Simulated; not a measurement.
# Sc4Be: a trial structure relaxed, part 2 of 3

Where does this trial cell of Sc4Be go when cell and atoms are let free?

DFT PBE, scalar-relativistic, plane waves, PAW.

## 3. Coarse relaxation

input.yaml

```yaml
crystal:
  lattice:
    - [4.4560733, 0.0, 0.0]
    - [0.0, 4.4560733, 0.0]
    - [0.0, 0.0, 4.4560733]
  atoms:
    - { symbol: Sc, position: [0.25, 0.25, 0.25] }
    - { symbol: Sc, position: [0.75, 0.75, 0.25] }
    - { symbol: Sc, position: [0.25, 0.75, 0.75] }
    - { symbol: Sc, position: [0.75, 0.25, 0.75] }
    - { symbol: Be, position: [0.0, 0.0, 0.0] }
basis:
  ecutwfc: 420
kpoints:
  mp_grid: { grid: [4, 4, 4] }
hamiltonian:
  xc: pbe
scf:
  occupations: { method: gaussian, width: 0.1 }
  lower_state_search: "off"
output:
  forces: true
  stress: true
  eigenvalues: true
relax:
  adjacent_minimum: "off"
  f_tol: 0.04
  max_steps: 70
  cell: { stress_tol: 0.4 }
```

Run with:

```sh
$ dft run input.yaml --threads 1 --pin off --max-ram 2048MiB --backend cpu --events-out ev --progress --plain --runs-dir out
```

Output:

```text
Warning: RAYON_NUM_THREADS=1 ignored (pool sized by the plan → 1); use --threads N
Engine: dft, x86_64-unknown-linux-gnu
Pseudopotentials: kind: paw
Pseudopotential: Sc, paw, valence charge 11, recommended cutoff 420 eV (normal), Sc.paw
Pseudopotential: Be, paw, valence charge 2, recommended cutoff 420 eV (normal), Be.paw
Functional definition: PBE
  parameter kappa = 0.804
  parameter beta = 0.06672455060314922
  exchange = pbe_x(kappa = kappa, mu = beta*pi^2/3)
  correlation = pbe_c(beta = beta)
Crystal: 5 atoms, lattice volume = 88.482 Å³
Basis set: ecut = 420 eV, 1743 PW (Γ), exchange–correlation on 60×60×60 points (8 copies of the dense FFT grid, shifted against one another)
Bands: 28, of which v1, the nominal top of the filled ones, is band 23 counted from 1 (22 counted from 0)
Symmetry: 24 space group operations
Space group: P-43m (ITA 215), of the structure as read, at distance tolerance 4.5e-5 Å
k-points: 10 of 64 (time reversal used)
Non-local potential: Sc, projectors of the file, l = 0: 3, l = 1: 2, l = 2: 3, l = 3: 1
Non-local potential: Be, projectors of the file, l = 0: 2, l = 1: 2, l = 2: 1
PAW form: soft (Blöchl's): semilocal exchange-correlation on the pseudo side does not see the compensation charge
PAW one-centre angular grid: Sc, 590 points (default); XC on 64 Gauss nodes
PAW one-centre angular grid: Be, 110 points (default); XC on 64 Gauss nodes
Initial density: superposition of atomic densities (neutral atoms: chi_scale 0, normalization atom), corrected by the library's trained network
Initial wavefunctions: pseudopotential atomic-orbital guess
Functional: x = pbe(κ = 0.804, μ = 0.2195149727645171), c = pbe(β = 0.06672455060314922)
SCF iter   1: F=—  HF=-8629.263567 eV  |F-HF|=—  |Δ(HF+E_count)|=         —  Δρ=9.38e-3  dr2=1.04e-1  ethr=1.77e-3  ⟨swp⟩=6.7  Hψ=1251  notcnv=0
preconditioner: auto → Kerker (q_TF=auto, 2.446 Å⁻¹)  [metal: Δε(μ)=0.096 eV  Ē_g=2.465 eV  σ=0.100 eV  W_gap=0.45  n_scr=26 (ndim 8)  ℏωp=14.8 eV  f_vac=0.000  D(μ)=4.64/eV (n_scr^D=32)]
SCF iter   2: F=—  HF=-8629.252135 eV  |F-HF|=—  |Δ(HF+E_count)|=   1.14e-2  Δρ=6.12e-3  dr2=4.33e-2  ethr=2.27e-4  ⟨swp⟩=1.1  Hψ=361  notcnv=0
SCF iter   3: F=—  HF=-8629.245265 eV  |F-HF|=—  |Δ(HF+E_count)|=   6.87e-3  Δρ=8.35e-4  dr2=9.50e-4  ethr=9.41e-5  ⟨swp⟩=2.0  Hψ=340  notcnv=0
SCF iter   4: F=—  HF=-8629.245158 eV  |F-HF|=—  |Δ(HF+E_count)|=   1.07e-4  Δρ=2.79e-4  dr2=7.16e-5  ethr=2.06e-6  ⟨swp⟩=2.0  Hψ=347  notcnv=0
SCF iter   5: F=—  HF=-8629.245256 eV  |F-HF|=—  |Δ(HF+E_count)|=   9.79e-5  Δρ=3.78e-5  dr2=1.29e-6  ethr=1.56e-7  ⟨swp⟩=2.5  Hψ=472  notcnv=0
SCF iter   6: F=-8629.245256 eV  HF=-8629.245256 eV  |F-HF|=5.15e-9  |Δ(HF+E_count)|=   8.18e-8  Δρ=9.50e-6  dr2=5.98e-8  ethr=2.17e-10  ⟨swp⟩=5.9  Hψ=1047  notcnv=0
SCF 1 converged in 6 iterations: F = -8629.245256 eV  dr2 = 5.98e-8
relax step   1: F+E_penalty+E_count = -8629.24525594 eV  Δ(F+E_penalty+E_count) = +0.000e0 eV  max|allowed force component| = 3.041e0 eV/Å  Δτ_max = 0.0000 Å  P = +29.937 GPa  Ω = 88.482 Å³  (6 SCF iters, dr2 threshold 1.00e-7 eV, accepted)
Crystal: 5 atoms, lattice volume = 102.021 Å³
Basis set: ecut = 420 eV, 1935 PW (Γ), exchange–correlation on 60×60×60 points (8 copies of the dense FFT grid, shifted against one another)
Initial density: handed on by an earlier stage of this run
Initial wavefunctions: those handed on with the density
SCF iter   1: F=—  HF=-8633.015676 eV  |F-HF|=—  |Δ(HF+E_count)|=         —  Δρ=3.20e-2  dr2=3.76e0  ethr=3.10e-3  ⟨swp⟩=8.8  Hψ=1283  notcnv=0
preconditioner: auto → Kerker (q_TF=auto, 2.389 Å⁻¹)  [metal: Δε(μ)=0.028 eV  Ē_g=2.281 eV  σ=0.100 eV  W_gap=0.16  n_scr=26 (ndim 8)  ℏωp=13.8 eV  f_vac=0.000  D(μ)=7.24/eV (n_scr^D=80)]
SCF iter   2: F=—  HF=-8632.422294 eV  |F-HF|=—  |Δ(HF+E_count)|=   5.93e-1  Δρ=1.46e-2  dr2=8.23e-1  ethr=3.10e-3  ⟨swp⟩=2.0  Hψ=470  notcnv=0  defer=2
SCF iter   3: F=—  HF=-8632.265715 eV  |F-HF|=—  |Δ(HF+E_count)|=   1.57e-1  Δρ=1.54e-3  dr2=2.37e-3  ethr=1.79e-3  ⟨swp⟩=2.0  Hψ=394  notcnv=0  defer=2
SCF iter   4: F=—  HF=-8632.265072 eV  |F-HF|=—  |Δ(HF+E_count)|=   6.43e-4  Δρ=5.34e-4  dr2=4.31e-4  ethr=5.15e-6  ⟨swp⟩=2.0  Hψ=387  notcnv=0  defer=2
SCF iter   5: F=—  HF=-8632.265991 eV  |F-HF|=—  |Δ(HF+E_count)|=   9.19e-4  Δρ=1.29e-4  dr2=1.91e-5  ethr=9.37e-7  ⟨swp⟩=2.2  Hψ=341  notcnv=0  defer=1
SCF iter   6: F=—  HF=-8632.265989 eV  |F-HF|=—  |Δ(HF+E_count)|=   1.91e-6  Δρ=3.04e-5  dr2=1.19e-6  ethr=4.16e-8  ⟨swp⟩=2.4  Hψ=442  notcnv=0  defer=1
SCF iter   7: F=-8632.265989 eV  HF=-8632.265989 eV  |F-HF|=1.93e-8  |Δ(HF+E_count)|=   1.78e-7  Δρ=8.61e-6  dr2=6.03e-8  ethr=1.09e-9  ⟨swp⟩=6.6  Hψ=1132  notcnv=0
SCF 2 converged in 7 iterations: F = -8632.265989 eV  dr2 = 6.03e-8
relax step   2: F+E_penalty+E_count = -8632.26598873 eV  Δ(F+E_penalty+E_count) = -3.021e0 eV  max|allowed force component| = 1.329e0 eV/Å  Δτ_max = 0.0896 Å  P = +11.827 GPa  Ω = 102.021 Å³  energy of the carried Pulay correction = -2.705e-3 eV  (7 SCF iters, dr2 threshold 5.00e-7 eV, accepted)
Crystal: 5 atoms, lattice volume = 108.831 Å³
Basis set: ecut = 420 eV, 2103 PW (Γ), exchange–correlation on 60×60×60 points (8 copies of the dense FFT grid, shifted against one another)
SCF iter   1: F=—  HF=-8633.707019 eV  |F-HF|=—  |Δ(HF+E_count)|=         —  Δρ=2.52e-2  dr2=2.49e0  ethr=3.10e-3  ⟨swp⟩=9.0  Hψ=1456  notcnv=0
preconditioner: auto → Kerker (q_TF=auto, 2.364 Å⁻¹)  [metal: Δε(μ)=0.034 eV  Ē_g=2.257 eV  σ=0.100 eV  W_gap=0.19  n_scr=26 (ndim 8)  ℏωp=13.3 eV  f_vac=0.000  D(μ)=6.70/eV (n_scr^D=80)]
SCF iter   2: F=—  HF=-8633.311875 eV  |F-HF|=—  |Δ(HF+E_count)|=   3.95e-1  Δρ=1.19e-2  dr2=5.72e-1  ethr=3.10e-3  ⟨swp⟩=2.0  Hψ=457  notcnv=0
SCF iter   3: F=—  HF=-8633.202089 eV  |F-HF|=—  |Δ(HF+E_count)|=   1.10e-1  Δρ=1.31e-3  dr2=2.38e-3  ethr=1.24e-3  ⟨swp⟩=2.0  Hψ=396  notcnv=0  defer=1
SCF iter   4: F=—  HF=-8633.201254 eV  |F-HF|=—  |Δ(HF+E_count)|=   8.35e-4  Δρ=4.53e-4  dr2=3.77e-4  ethr=5.17e-6  ⟨swp⟩=2.0  Hψ=397  notcnv=0  defer=1
SCF iter   5: F=—  HF=-8633.201216 eV  |F-HF|=—  |Δ(HF+E_count)|=   3.86e-5  Δρ=1.02e-4  dr2=1.59e-5  ethr=8.19e-7  ⟨swp⟩=2.1  Hψ=339  notcnv=0  defer=1
SCF iter   6: F=—  HF=-8633.201212 eV  |F-HF|=—  |Δ(HF+E_count)|=   3.10e-6  Δρ=2.20e-5  dr2=6.27e-7  ethr=3.47e-8  ⟨swp⟩=2.4  Hψ=396  notcnv=0  defer=1
SCF iter   7: F=-8633.201212 eV  HF=-8633.201212 eV  |F-HF|=1.05e-8  |Δ(HF+E_count)|=   1.16e-7  Δρ=5.89e-6  dr2=2.82e-8  ethr=1.09e-9  ⟨swp⟩=5.5  Hψ=1046  notcnv=0
SCF 3 converged in 7 iterations: F = -8633.201212 eV  dr2 = 2.82e-8
relax step   3: F+E_penalty+E_count = -8633.20121232 eV  Δ(F+E_penalty+E_count) = -9.352e-1 eV  max|allowed force component| = 1.376e-1 eV/Å  Δτ_max = 0.1114 Å  P = +5.238 GPa  Ω = 108.831 Å³  energy of the carried Pulay correction = -3.851e-3 eV  (7 SCF iters, dr2 threshold 5.00e-7 eV, accepted)
Crystal: 5 atoms, lattice volume = 124.370 Å³
Basis set: ecut = 420 eV, 2469 PW (Γ), exchange–correlation on 60×60×60 points (8 copies of the dense FFT grid, shifted against one another)
iter 1 solved again at ethr=1.31e-4 eV; its pass at ethr=3.10e-3 eV (dr2=6.02e-2 eV) is discarded
SCF iter   1: F=—  HF=-8633.310219 eV  |F-HF|=—  |Δ(HF+E_count)|=         —  Δρ=4.81e-3  dr2=5.99e-2  ethr=1.31e-4  ⟨swp⟩=1.0  Hψ=1633  notcnv=0
preconditioner: auto → Kerker (q_TF=auto, 2.312 Å⁻¹)  [metal: Δε(μ)=0.014 eV  Ē_g=2.161 eV  σ=0.100 eV  W_gap=0.08  n_scr=26 (ndim 8)  ℏωp=12.5 eV  f_vac=0.000  D(μ)=9.40/eV (n_scr^D=92)]
SCF iter   2: F=—  HF=-8633.302246 eV  |F-HF|=—  |Δ(HF+E_count)|=   7.97e-3  Δρ=2.83e-3  dr2=2.26e-2  ethr=1.30e-4  ⟨swp⟩=1.0  Hψ=280  notcnv=0
SCF iter   3: F=—  HF=-8633.298035 eV  |F-HF|=—  |Δ(HF+E_count)|=   4.21e-3  Δρ=4.36e-4  dr2=3.24e-4  ethr=4.91e-5  ⟨swp⟩=2.0  Hψ=331  notcnv=0
SCF iter   4: F=—  HF=-8633.299007 eV  |F-HF|=—  |Δ(HF+E_count)|=   9.72e-4  Δρ=1.52e-4  dr2=4.11e-5  ethr=7.05e-7  ⟨swp⟩=2.2  Hψ=378  notcnv=0
SCF iter   5: F=—  HF=-8633.299002 eV  |F-HF|=—  |Δ(HF+E_count)|=   4.83e-6  Δρ=2.36e-5  dr2=9.68e-7  ethr=8.93e-8  ⟨swp⟩=2.7  Hψ=444  notcnv=0
SCF iter   6: F=-8633.299002 eV  HF=-8633.299002 eV  |F-HF|=4.94e-9  |Δ(HF+E_count)|=   1.13e-8  Δρ=6.60e-6  dr2=3.98e-8  ethr=1.09e-9  ⟨swp⟩=5.6  Hψ=1057  notcnv=0
SCF 4 converged in 6 iterations: F = -8633.299002 eV  dr2 = 3.98e-8
relax step   4: F+E_penalty+E_count = -8633.29900228 eV  Δ(F+E_penalty+E_count) = -9.779e-2 eV  max|allowed force component| = 2.661e-1 eV/Å  Δτ_max = 0.0268 Å  P = -1.685 GPa  Ω = 124.370 Å³  energy of the carried Pulay correction = -6.066e-3 eV  (6 SCF iters, dr2 threshold 5.00e-7 eV, accepted)
Crystal: 5 atoms, lattice volume = 119.705 Å³
Basis set: ecut = 420 eV, 2325 PW (Γ), exchange–correlation on 60×60×60 points (8 copies of the dense FFT grid, shifted against one another)
iter 1 solved again at ethr=2.53e-4 eV; its pass at ethr=3.10e-3 eV (dr2=1.16e-1 eV) is discarded
SCF iter   1: F=—  HF=-8633.391417 eV  |F-HF|=—  |Δ(HF+E_count)|=         —  Δρ=5.58e-3  dr2=1.22e-1  ethr=2.53e-4  ⟨swp⟩=1.0  Hψ=1606  notcnv=0
preconditioner: auto → Kerker (q_TF=auto, 2.326 Å⁻¹)  [metal: Δε(μ)=0.056 eV  Ē_g=2.203 eV  σ=0.100 eV  W_gap=0.30  n_scr=26 (ndim 8)  ℏωp=12.7 eV  f_vac=0.000  D(μ)=9.71/eV (n_scr^D=122)]
SCF iter   2: F=—  HF=-8633.373456 eV  |F-HF|=—  |Δ(HF+E_count)|=   1.80e-2  Δρ=2.61e-3  dr2=2.81e-2  ethr=2.53e-4  ⟨swp⟩=1.7  Hψ=295  notcnv=0
SCF iter   3: F=—  HF=-8633.368365 eV  |F-HF|=—  |Δ(HF+E_count)|=   5.09e-3  Δρ=4.30e-4  dr2=4.65e-4  ethr=6.10e-5  ⟨swp⟩=2.0  Hψ=343  notcnv=0
SCF iter   4: F=—  HF=-8633.367907 eV  |F-HF|=—  |Δ(HF+E_count)|=   4.59e-4  Δρ=1.44e-4  dr2=4.61e-5  ethr=1.01e-6  ⟨swp⟩=2.0  Hψ=327  notcnv=0
SCF iter   5: F=—  HF=-8633.367897 eV  |F-HF|=—  |Δ(HF+E_count)|=   9.14e-6  Δρ=3.17e-5  dr2=2.09e-6  ethr=1.00e-7  ⟨swp⟩=2.0  Hψ=330  notcnv=0
SCF iter   6: F=-8633.367897 eV  HF=-8633.367897 eV  |F-HF|=4.15e-9  |Δ(HF+E_count)|=   3.28e-7  Δρ=5.49e-6  dr2=3.49e-8  ethr=1.09e-9  ⟨swp⟩=6.3  Hψ=1113  notcnv=0
SCF 5 converged in 6 iterations: F = -8633.367897 eV  dr2 = 3.49e-8
relax step   5: F+E_penalty+E_count = -8633.36789706 eV  Δ(F+E_penalty+E_count) = -6.889e-2 eV  max|allowed force component| = 4.463e-2 eV/Å  Δτ_max = 0.0336 Å  P = -0.074 GPa  Ω = 119.705 Å³  energy of the carried Pulay correction = -5.452e-3 eV  (6 SCF iters, dr2 threshold 5.00e-7 eV, accepted)
Crystal: 5 atoms, lattice volume = 119.380 Å³
iter 1 solved again at ethr=1.07e-5 eV; its pass at ethr=3.10e-3 eV (dr2=4.93e-3 eV) is discarded
SCF iter   1: F=—  HF=-8633.370444 eV  |F-HF|=—  |Δ(HF+E_count)|=         —  Δρ=1.08e-3  dr2=4.79e-3  ethr=1.07e-5  ⟨swp⟩=1.2  Hψ=1291  notcnv=0
preconditioner: auto → Kerker (q_TF=auto, 2.327 Å⁻¹)  [metal: Δε(μ)=0.040 eV  Ē_g=2.223 eV  σ=0.100 eV  W_gap=0.22  n_scr=26 (ndim 8)  ℏωp=12.7 eV  f_vac=0.000  D(μ)=9.87/eV (n_scr^D=122)]
SCF iter   2: F=—  HF=-8633.369730 eV  |F-HF|=—  |Δ(HF+E_count)|=   7.14e-4  Δρ=4.75e-4  dr2=9.92e-4  ethr=1.04e-5  ⟨swp⟩=1.9  Hψ=297  notcnv=0
SCF iter   3: F=—  HF=-8633.369555 eV  |F-HF|=—  |Δ(HF+E_count)|=   1.74e-4  Δρ=7.30e-5  dr2=1.51e-5  ethr=2.16e-6  ⟨swp⟩=2.0  Hψ=343  notcnv=0
SCF iter   4: F=—  HF=-8633.368944 eV  |F-HF|=—  |Δ(HF+E_count)|=   6.11e-4  Δρ=2.41e-5  dr2=1.36e-6  ethr=3.29e-8  ⟨swp⟩=2.0  Hψ=328  notcnv=0
SCF iter   5: F=-8633.368944 eV  HF=-8633.368944 eV  |F-HF|=3.41e-8  |Δ(HF+E_count)|=   2.54e-7  Δρ=6.03e-6  dr2=8.15e-8  ethr=2.71e-10  ⟨swp⟩=5.5  Hψ=1092  notcnv=0
SCF 6 converged in 5 iterations: F = -8633.368944 eV  dr2 = 8.15e-8
relax step   6: F+E_penalty+E_count = -8633.36894392 eV  Δ(F+E_penalty+E_count) = -1.047e-3 eV  max|allowed force component| = 2.023e-3 eV/Å  Δτ_max = 0.0059 Å  P = +0.050 GPa  Ω = 119.380 Å³  energy of the carried Pulay correction = -5.407e-3 eV  (5 SCF iters, dr2 threshold 1.24e-7 eV, accepted)
Basis set: ecut = 420 eV, 2325 PW (Γ), exchange–correlation on 72×72×72 points (8 copies of the dense FFT grid, shifted against one another)
Initial wavefunctions: pseudopotential atomic-orbital guess (no wavefunctions were taken with the density)
iter 1 solved again at ethr=1.43e-6 eV; its pass at ethr=3.10e-3 eV (dr2=6.56e-4 eV) is discarded
SCF iter   1: F=—  HF=-8633.376236 eV  |F-HF|=—  |Δ(HF+E_count)|=         —  Δρ=2.38e-4  dr2=7.31e-6  ethr=1.43e-6  ⟨swp⟩=2.8  Hψ=1733  notcnv=0
preconditioner: auto → Kerker (q_TF=auto, 2.327 Å⁻¹)  [metal: Δε(μ)=0.036 eV  Ē_g=2.228 eV  σ=0.100 eV  W_gap=0.19  n_scr=26 (ndim 8)  ℏωp=12.7 eV  f_vac=0.000  D(μ)=9.97/eV (n_scr^D=122)]
SCF iter   2: F=—  HF=-8633.376111 eV  |F-HF|=—  |Δ(HF+E_count)|=   1.25e-4  Δρ=1.27e-4  dr2=1.99e-6  ethr=1.59e-8  ⟨swp⟩=2.0  Hψ=340  notcnv=0
SCF iter   3: F=—  HF=-8633.376106 eV  |F-HF|=—  |Δ(HF+E_count)|=   5.21e-6  Δρ=4.31e-6  dr2=3.78e-8  ethr=4.32e-9  ⟨swp⟩=2.0  Hψ=353  notcnv=0
SCF iter   4: F=-8633.376106 eV  HF=-8633.376106 eV  |F-HF|=1.07e-9  |Δ(HF+E_count)|=  7.13e-10  Δρ=1.29e-6  dr2=2.40e-9  ethr=6.96e-12  ⟨swp⟩=5.0  Hψ=937  notcnv=0
SCF 7 converged in 4 iterations: F = -8633.376106 eV  dr2 = 2.40e-9
relax step   7: F+E_penalty+E_count = -8633.37610597 eV  Δ(F+E_penalty+E_count) = -7.162e-3 eV  max|allowed force component| = 2.113e-3 eV/Å  Δτ_max = 0.0000 Å  P = +0.146 GPa  Ω = 119.380 Å³  stress off target by 1.46e-1 GPa  SCF on the basis re-selected at this cell (its energy is not comparable with the rows above)  (4 SCF iters)
basis re-selected at this cell: Δ(F+E_penalty+E_count) = -7.162e-3 eV, ΔP = +0.096 GPa vs the last step (what re-selecting the basis moved, of the pressure what is left beyond the Pulay correction that the steps carried, after the strain that the cell walked since its last selection, with what the two solves' SCF thresholds leave and, on support functions, any second-order correction that the steps lacked; it is no measure of the basis error at this ecutwfc). The dense FFT grid was sized anew with the basis: this SCF ran on 36×36×36 points, the steps before it on 30×30×30, so part of this shift can come from that change (see relax.cell in the input reference). This SCF's stress stands 1.46e-1 GPa from its target on what of the cell is left free (relax.cell.stress_tol is 4.00e-1 GPa) and its largest allowed force component is 2.11e-3 eV/Å (relax.f_tol is 4.00e-2 eV/Å): within both
SCF converged after 4 iterations
Free energy (F): -8633.376106 eV
Harris-Foulkes:  -8633.376106 eV  (|F-HF|=1.07e-9)
Internal energy: -8633.326285 eV  (E = F + TS)
E sigma→0 (E₀):  -8633.351196 eV
Entropy (-TS):   -0.049821 eV (-9.964 meV/atom)
Fermi energy:    7.745297 eV
--- Per-component energies (eV) ---
  E_band       = -734.014472
  E_kinetic    = 1057.700676
  E_local      = -3698.277676  (includes V_loc(G=0)·N_el)
  E_nonlocal   = 339.606620
  E_hartree    = 1282.719944
  E_xc         = -433.290841
  E_vxc        = -532.310983  (∫ρ·V_xc dr)
  E_paw        = -3881.956761  (= ΣΔE_a)
  E_vpaw       = -466.174596  (= ΣTr[D̂ρ^β])
  E_aug_tail   = 0.000037  (compensation charges beyond the density's cutoff)
  E_ewald      = -3299.828284
  E_smearing   = -0.049821  (= −TS)
  E_closure    = -0.000000  (closes the sum)
  Σ components = -8633.376106   (vs F -8633.376106, Δ=0.00e0)
--- Forces (eV/Å), atoms counted from 1 ---
  atom   1  Sc    -0.00211322    -0.00211322    -0.00211322
  atom   2  Sc     0.00211322     0.00211322    -0.00211322
  atom   3  Sc    -0.00211322     0.00211322     0.00211322
  atom   4  Sc     0.00211322    -0.00211322     0.00211322
  atom   5  Be    -0.00000000     0.00000000    -0.00000000
  max |Σ_I F_I| component: 7.44e-17 eV/Å
--- Stress (GPa, compression-positive) ---
        0.146256      -0.000000       0.000000
       -0.000000       0.146256       0.000000
        0.000000       0.000000       0.146256
  P = ⅓ Tr σ = 0.1463 GPa (1.463 kbar)
--- Band table (eV; the first three rows and the last of 10) ---
  k-point 0: bands = ["-41.7562", "-41.7015", "-41.7015", "-41.7015", "-20.5112", "-20.4842", "-20.4842", "-20.3676", "-20.3676", "-20.3676", "-20.3267", "-20.3267", "-20.3267", "-20.2068", "-20.2068", "-20.2068", "2.4445", "6.1787", "6.1787", "6.1787", "6.7623", "7.5555", "7.5555", "8.1646", "8.9273", "8.9273", "8.9336", "8.9336"]
  k-point 1: bands = ["-41.7518", "-41.7060", "-41.7015", "-41.7015", "-20.5000", "-20.4706", "-20.4640", "-20.3800", "-20.3800", "-20.3799", "-20.3406", "-20.3117", "-20.3117", "-20.2290", "-20.2105", "-20.2105", "2.8535", "5.4586", "6.4908", "6.4908", "7.0183", "7.6503", "7.6835", "7.9728", "8.6238", "8.6588", "8.7845", "9.0095"]
  k-point 2: bands = ["-41.7462", "-41.7115", "-41.7015", "-41.7015", "-20.4880", "-20.4532", "-20.4314", "-20.4015", "-20.3886", "-20.3886", "-20.3583", "-20.2996", "-20.2996", "-20.2551", "-20.2148", "-20.2148", "3.7498", "4.2875", "6.9377", "6.9377", "7.4162", "7.4553", "7.9178", "7.9502", "8.2508", "8.4868", "8.6923", "8.8193"]
  k-point 9: bands = ["-41.7326", "-41.7093", "-41.7093", "-41.7093", "-20.5205", "-20.5047", "-20.5047", "-20.5047", "-20.3311", "-20.3311", "-20.2843", "-20.2843", "-20.2843", "-20.2169", "-20.2169", "-20.2169", "4.6250", "6.0228", "6.0228", "6.0228", "7.1730", "7.1730", "7.1730", "7.1827", "8.8847", "8.8847", "8.8847", "9.1539"]
--- Relaxed structure (6 steps of the walk, 6 accepted, 1 SCFs on fresh bases) ---
  F+E_penalty+E_count = -8633.37610597 eV   max|allowed force component| = 2.113e-3 eV/Å   (the final SCF, on the basis selected at the relaxed cell)
  cell:  # Å, volume = 119.3802 Å³
    - [4.9239173260452205, -5.007417855406814e-33, -1.9901276092001438e-33]
    - [-1.6370404527291505e-33, 4.9239173260452205, 5.456801509097167e-33]
    - [-1.9259299443872352e-34, 4.887047233882611e-33, 4.9239173260452205]
  atoms:
    - { symbol: Sc, position: [0.2777074229964102, 0.2777074229964102, 0.2777074229964102] }
    - { symbol: Sc, position: [0.7222925770035898, 0.7222925770035898, 0.2777074229964102] }
    - { symbol: Sc, position: [0.2777074229964102, 0.7222925770035898, 0.7222925770035898] }
    - { symbol: Sc, position: [0.7222925770035898, 0.2777074229964102, 0.7222925770035898] }
    - { symbol: Be, position: [-1.5571767869947793e-18, -3.309000672363925e-19, 3.3090006723639096e-19] }
```

It took 8.5 s on 1 thread of Intel Xeon 6975P-C (Granite Rapids), shared host; peak memory 0.37 GiB.

The steps of the relaxation:

| step | energy from step 1 (eV/cell) | largest force component (eV/Å) | pressure (GPa) | volume (Å³) |
| --- | --- | --- | --- | --- |
| 1 | 0.0000 | 3.0410 | 29.94 | 88.48 |
| 2 | -3.0207 | 1.3288 | 11.83 | 102.02 |
| 3 | -3.9560 | 0.1376 | 5.24 | 108.83 |
| 4 | -4.0537 | 0.2661 | -1.68 | 124.37 |
| 5 | -4.1226 | 0.0446 | -0.07 | 119.71 |
| 6 | -4.1237 | 0.0020 | 0.05 | 119.38 |
| 7 | -4.1308 | 0.0021 | 0.15 | 119.38 |

Step 1 is the start. Step 7 repeats the geometry before it on a plane-wave basis chosen anew for that cell, so its energy need not be comparable with the rows above.

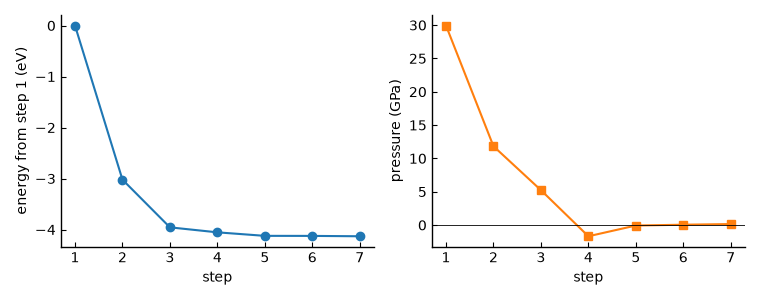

Energy and pressure along the relaxation.

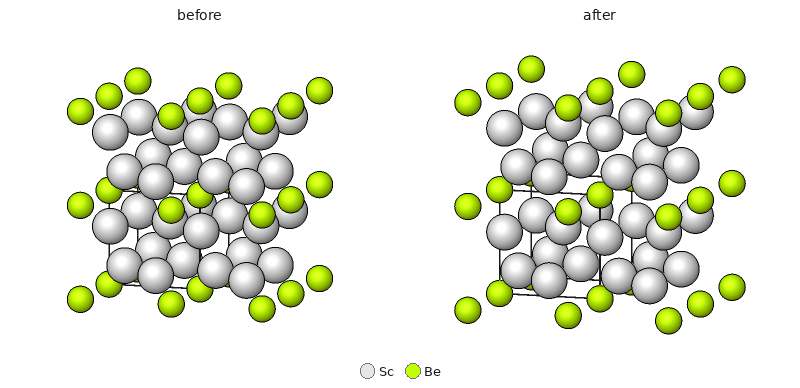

The structure before (left) and after (right) the relaxation, drawn at the same scale.

|  | before | after | change |
| --- | --- | --- | --- |
| a (Å) | 4.456 | 4.924 | +10.5 % |
| b (Å) | 4.456 | 4.924 | +10.5 % |
| c (Å) | 4.456 | 4.924 | +10.5 % |
| volume (Å³/atom) | 17.70 | 23.88 | +34.9 % |
| shortest distance (Å) | 1.930 | 2.368 | +22.7 % |
| space group (0.01 Å) | P-43m | P-43m | same |

The run keeps the 24 symmetry operations of the start, so it could not have lowered the symmetry.

[end of part 2 of 3]
